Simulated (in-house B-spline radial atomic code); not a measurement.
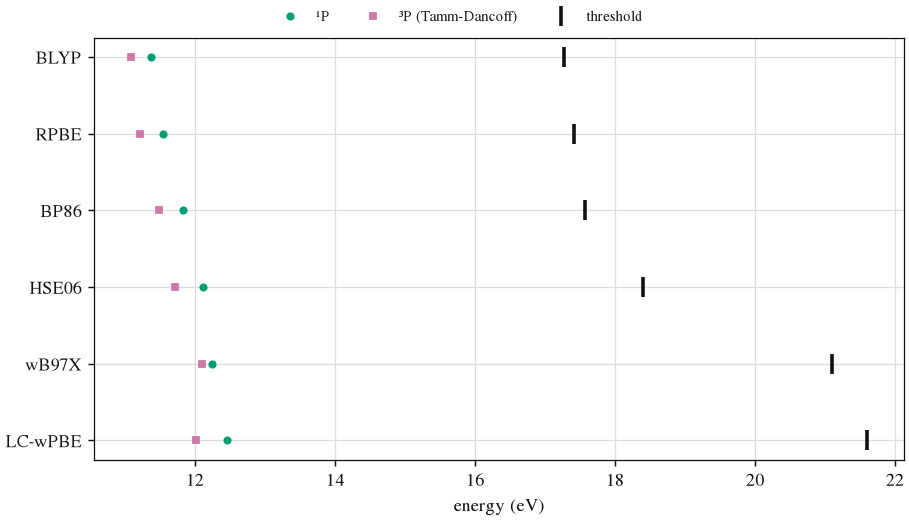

The closed-shell system Fr⁺, [Xe] 4f14 5d10 6s2 6p6. All runs are linear response, scalar-relativistic (spin-free X2C), without spin-orbit coupling, computed with an in-house B-spline radial code. The plot shows the lowest ¹P (full response) and ³P (Tamm-Dancoff) excitations, 6p→7s, by BLYP, BP86, HSE06, LC-wPBE, RPBE and wB97X, with each method's ionisation threshold.

Question: How do the methods compare?

Answer: The ¹P energy runs from 11.4 eV (BLYP) to 12.5 eV (LC-wPBE), the ³P energy from 11.1 eV (BLYP) to 12.1 eV (wB97X). The gap between the two (full singlet less Tamm-Dancoff triplet) is smallest for wB97X (0.132 eV) and largest for LC-wPBE (0.446 eV). The thresholds spread from 17.3 eV to 21.6 eV. Spin-orbit splitting, absent here, is large and would split and mix these terms.

Timing: 5 timed runs behind this needed 8.1 to 14 s of wall time each (median 12 s), on one thread of Arm Neoverse N1. The hosts were shared with other jobs, which can slow a run.
